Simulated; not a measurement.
# Geometry relaxation of BN₂H₆Cl (part 2 of 2)

Continued. System: BN₂H₆Cl. Method: RKS PBE-D4/6-31G*. The input holds or restrains some coordinates. It belongs to a series of runs on one base structure; here: pulled along the bonds that form and break, towards end A.

Geometry of the input (Å):
```
B  0.0000  0.0000  0.0000
Cl 0.0000  0.0000  2.2100
N  1.3423  0.0000  -0.7750
H  1.8089  -0.9179  -1.0268
H  1.7937  0.9179  -1.0532
N  -1.3423  0.0000  -0.7750
H  -2.0112  -0.8164  -0.6764
H  -1.5914  0.8164  -1.4036
H  -0.1864  1.4017  0.4698
H  -0.1660  1.2482  1.3665
```

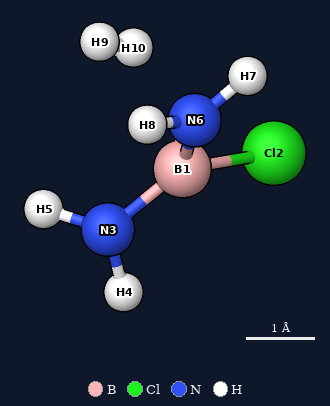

Figure 1. The geometry at step 9 of the log (ball-and-stick view, seen at a tilt; atoms are numbered from 1 in the order of the input).

Trajectory as extended XYZ, continued
```
10
Properties=species:S:1:pos:R:3:forces:R:3 step=3 energy=-16265.32878
B     0.0243   -0.2530    0.0565   -0.4224   2.5871  -2.3625
Cl    0.0391   -0.3597    2.1564   -0.0966  -1.2799  -2.2434
N     1.3142   -0.0135   -0.7444   -1.1665  -0.6302   1.2386
H     1.8026   -0.8888   -1.0226   -0.1600   0.9944   0.1503
H     1.7763    0.8854   -1.0327   -0.6270  -1.2514   0.7388
N    -1.3079   -0.0297   -0.7336    1.4511  -1.2149   1.7221
H    -2.0082   -0.7896   -0.6730   -0.0425   0.9921   0.2579
H    -1.5663    0.7758   -1.3787    1.0132  -1.6301   0.8103
H    -0.2246    1.7432    0.5332   -0.1699   1.8220  -4.1286
H    -0.2020    1.5800    1.1752    0.2206  -0.3891   3.8165
10
Properties=species:S:1:pos:R:3:forces:R:3 step=4 energy=-16266.12766
B     0.0315   -0.3159    0.0778   -0.5166   2.6810  -2.2369
Cl    0.0505   -0.5187    2.0443   -0.1694  -0.7894  -2.2365
N     1.2972   -0.0279   -0.7192   -0.7669  -0.6296   1.0584
H     1.8003   -0.8764   -1.0184   -0.0342   0.5960   0.1182
H     1.7594    0.8601   -1.0128   -0.6678  -0.9244   0.6757
N    -1.2844   -0.0547   -0.6995    1.1858  -1.0078   1.4753
H    -2.0135   -0.7760   -0.6578   -0.2080   0.6372   0.4438
H    -1.5349    0.7355   -1.3603    1.1347  -1.4666   0.7171
H    -0.2421    1.8927    0.5108   -0.1391   1.2107  -2.9355
H    -0.2162    1.7312    1.1715    0.1815  -0.3071   2.9203
10
Properties=species:S:1:pos:R:3:forces:R:3 step=5 energy=-16267.09830
B     0.0281   -0.3029    0.0413   -0.5626   1.4894  -1.5081
Cl    0.0413   -0.6277    1.8832   -0.1588  -0.6554  -1.1581
N     1.2918   -0.0430   -0.6908   -0.3990  -0.2818   0.5633
H     1.8031   -0.8677   -1.0085    0.0346   0.1928   0.1024
H     1.7388    0.8330   -0.9805   -0.4173  -0.3066   0.3434
N    -1.2701   -0.0898   -0.6610    0.8477  -0.4871   0.7555
H    -2.0373   -0.7598   -0.6003   -0.1977   0.3923   0.6158
H    -1.4758    0.6607   -1.3520    0.8182  -0.9836   0.2415
H    -0.2556    2.0118    0.5113   -0.1211   0.7939  -1.6701
H    -0.2168    1.8352    1.1936    0.1560  -0.1538   1.7144
10
Properties=species:S:1:pos:R:3:forces:R:3 step=6 energy=-16267.69030
B     0.0135   -0.2417   -0.0148   -0.0924   0.0147  -0.1816
Cl    0.0052   -0.7102    1.7732   -0.1359  -0.5054  -0.4643
N     1.2800   -0.0248   -0.6812    0.0201  -0.0188  -0.0440
H     1.8057   -0.8425   -0.9845    0.0188   0.0901   0.1365
H     1.7210    0.8463   -0.9492   -0.1177   0.1293   0.0905
N    -1.2497   -0.1133   -0.6577   -0.6034  -0.4208   0.0043
H    -2.0879   -0.6827   -0.4286    0.5571   0.9017   0.2739
H    -1.3928    0.5284   -1.4521    0.3080  -0.7603   0.0919
H    -0.2615    2.0803    0.5340   -0.1348   0.7357  -1.0074
H    -0.1860    1.8100    1.1973    0.1802  -0.1663   1.1002
10
Properties=species:S:1:pos:R:3:forces:R:3 step=7 energy=-16267.94906
B     0.0012   -0.2294   -0.0491    0.1517  -0.2805   0.2250
Cl   -0.0278   -0.7551    1.7249   -0.0923  -0.3972  -0.3262
N     1.2700   -0.0018   -0.6949    0.0012   0.0465  -0.2737
H     1.8311   -0.8099   -0.9543    0.0820   0.0937   0.1840
H     1.7050    0.8822   -0.9376   -0.1591   0.0213   0.0709
N    -1.2531   -0.1384   -0.6772   -0.0892  -0.0742  -0.0117
H    -2.1116   -0.5406   -0.2972    0.0616   0.4440   0.1197
H    -1.3558    0.3814   -1.5491    0.0073  -0.4075  -0.0963
H    -0.2533    2.0805    0.5628   -0.1857   0.8208  -1.0888
H    -0.1582    1.7811    1.2080    0.2225  -0.2669   1.1972
10
Properties=species:S:1:pos:R:3:forces:R:3 step=8 energy=-16268.12871
B    -0.0199   -0.2500   -0.0864    0.1306  -0.2685   0.3826
Cl   -0.0445   -0.8064    1.6795   -0.0249  -0.3831  -0.3250
N     1.2343    0.0157   -0.7367    0.3408  -0.6014  -0.4287
H     1.9343   -0.7389   -0.7984   -0.2912   0.5633   0.3497
H     1.6179    0.9277   -0.9590   -0.1439   0.0470  -0.0223
N    -1.2804   -0.1485   -0.6934   -0.2494  -0.0125   0.0772
H    -2.1552   -0.4196   -0.2278    0.3319   0.3771  -0.1815
H    -1.3669    0.2765   -1.6168   -0.1088  -0.2844   0.0139
H    -0.2008    2.0556    0.5735   -0.2683   0.8865  -1.1100
H    -0.0710    1.7380    1.2018    0.2830  -0.3240   1.2441
10
Properties=species:S:1:pos:R:3:forces:R:3 step=9 energy=-16268.24235
B    -0.0243   -0.2515   -0.1159   -0.0475  -0.3479   0.3307
Cl   -0.0321   -0.8454    1.6371    0.0645  -0.2744  -0.3672
N     1.2070    0.0018   -0.8103    1.4245  -1.5046   0.0486
H     2.0108   -0.6793   -0.6281   -1.3190   1.3760  -0.0266
H     1.5581    0.9301   -1.0275   -0.1449   0.0451  -0.0595
N    -1.2951   -0.1378   -0.7032   -0.1659   0.1252  -0.0512
H    -2.1667   -0.3037   -0.1884    0.3074   0.2113  -0.2641
H    -1.3847    0.1871   -1.6696   -0.1221  -0.1954   0.2318
H    -0.1796    2.0374    0.6115   -0.3050   0.9688  -1.2166
H    -0.0458    1.7112    1.2306    0.3079  -0.4039   1.3741
10
Properties=species:S:1:pos:R:3:forces:R:3 step=10 energy=-16268.39818
B    -0.0297   -0.2511   -0.1519    0.1166  -0.5482   0.4614
Cl   -0.0253   -0.8648    1.5831    0.1084  -0.2402  -0.1910
N     1.2034   -0.0369   -0.8489    1.3103  -0.8481   0.4171
H     2.0340   -0.5721   -0.4729   -1.0838   0.9174  -0.3379
H     1.4936    0.8924   -1.1545   -0.1919  -0.1102  -0.1280
N    -1.2995   -0.1486   -0.7288   -0.6505   0.3118  -0.1853
H    -2.1742   -0.1918   -0.1812    0.5761   0.0467  -0.4796
H    -1.3887    0.0793   -1.7238   -0.1724  -0.0518   0.3228
H    -0.1655    2.0123    0.6879   -0.3116   0.7747  -1.0618
H    -0.0005    1.7313    1.3274    0.2990  -0.2520   1.1823
10
Properties=species:S:1:pos:R:3:forces:R:3 step=11 energy=-16268.51046
B    -0.0287   -0.2589   -0.1337    0.0410  -0.6105   0.4036
Cl   -0.0367   -0.8867    1.6000    0.0964  -0.1609  -0.3842
N     1.2058   -0.0557   -0.8120    1.0015  -0.0734   0.1884
H     2.0626   -0.4642   -0.3933   -0.6383   0.5077  -0.2011
H     1.4082    0.8150   -1.3180   -0.1838  -0.4489   0.0387
N    -1.2862   -0.1242   -0.7381   -0.5449   0.2470  -0.1359
H    -2.1646   -0.1619   -0.2103    0.3506   0.0339  -0.2969
H    -1.3710    0.0956   -1.7328   -0.1091  -0.0353   0.2459
H    -0.1407    1.9923    0.7183   -0.2781   0.8287  -1.1173
H    -0.0010    1.6987    1.3562    0.2647  -0.2884   1.2588
10
Properties=species:S:1:pos:R:3:forces:R:3 step=12 energy=-16268.60279
B    -0.0277   -0.2803   -0.1461    0.1491  -0.3736   0.4227
Cl   -0.0257   -0.8985    1.5917    0.0380  -0.1672  -0.4860
N     1.2243   -0.0737   -0.7890    0.3957   0.0929   0.0954
H     2.0844   -0.3202   -0.2874   -0.3214   0.1911  -0.1545
H     1.3679    0.6847   -1.4643   -0.1130  -0.3792   0.1126
N    -1.2857   -0.0821   -0.7446   -0.2237   0.0620  -0.0577
H    -2.1584   -0.1427   -0.2236    0.1328  -0.0188  -0.0936
H    -1.3910    0.1326   -1.7325   -0.0467   0.0264   0.0133
H    -0.1219    1.9514    0.7405   -0.2242   0.8441  -1.2441
H    -0.0186    1.6787    1.3914    0.2134  -0.2777   1.3920
10
Properties=species:S:1:pos:R:3:forces:R:3 step=13 energy=-16268.64666
B    -0.0260   -0.2758   -0.1480    0.0264  -0.4439   0.4215
Cl   -0.0180   -0.8895    1.5913   -0.0217  -0.1345  -0.5205
N     1.2330   -0.0850   -0.7718    0.0397   0.1795  -0.1117
H     2.0917   -0.1992   -0.2383   -0.0632   0.0347  -0.0337
H     1.3385    0.5270   -1.5837    0.0035  -0.2171   0.1126
N    -1.2837   -0.0882   -0.7646    0.0032   0.0524  -0.0457
H    -2.1555   -0.1628   -0.2499    0.0236  -0.0337  -0.0073
H    -1.3923    0.2033   -1.7336    0.0008  -0.0101   0.0616
H    -0.1023    1.9349    0.7851   -0.1442   0.8148  -1.2995
H    -0.0377    1.6852    1.4497    0.1319  -0.2422   1.4226
10
Properties=species:S:1:pos:R:3:forces:R:3 step=14 energy=-16268.65137
B    -0.0284   -0.2583   -0.1592    0.0553  -0.1340   0.5833
Cl   -0.0289   -0.8269    1.5924    0.0035  -0.3176  -0.5407
N     1.2273   -0.0056   -0.7526    0.2796  -0.0805  -0.0752
H     2.1014   -0.2094   -0.2735   -0.1241   0.0423   0.0029
H     1.3557    0.3605   -1.6932   -0.0733  -0.0501   0.0280
N    -1.2819   -0.0192   -0.7625   -0.2285  -0.1343  -0.0284
H    -2.1517   -0.2876   -0.3088    0.0876   0.0509  -0.0062
H    -1.3913    0.2285   -1.7413    0.0124   0.0071  -0.0456
H    -0.0902    1.9109    0.8697   -0.0623   0.6557  -1.3626
H    -0.0644    1.7569    1.5653    0.0499  -0.0396   1.4445
10
Properties=species:S:1:pos:R:3:forces:R:3 step=15 energy=-16268.66611
B    -0.0240   -0.2466   -0.1473    0.0150  -0.4327   0.3622
Cl   -0.0261   -0.8755    1.5837    0.0068  -0.1203  -0.4865
N     1.2352   -0.0193   -0.7494   -0.0228  -0.0077   0.0052
H     2.1029   -0.1545   -0.2412   -0.0007  -0.0015  -0.0051
H     1.3523    0.3379   -1.6934    0.0061  -0.0022   0.0053
N    -1.2807   -0.0643   -0.7689    0.0012  -0.0050  -0.0122
H    -2.1514   -0.2458   -0.2806    0.0049  -0.0026   0.0018
H    -1.3969    0.2732   -1.7205    0.0036  -0.0031   0.0126
H    -0.0904    1.9403    0.8410   -0.0440   0.7997  -1.3399
H    -0.0733    1.7043    1.5129    0.0299  -0.2247   1.4566
```

Results in brief

```csv
quantity,value
outcome,converged under the restraints of the input
total energy,−16268.6661 eV
mean-field energy,−16268.4875 eV
"largest force (length of the vector) at the end, held atoms and coordinates included",1.561 eV/Å
hardware,"1 thread of Arm Neoverse V1, 24 GiB of memory available, shared host"
wall time,39 s
peak memory,0.12 GiB
```
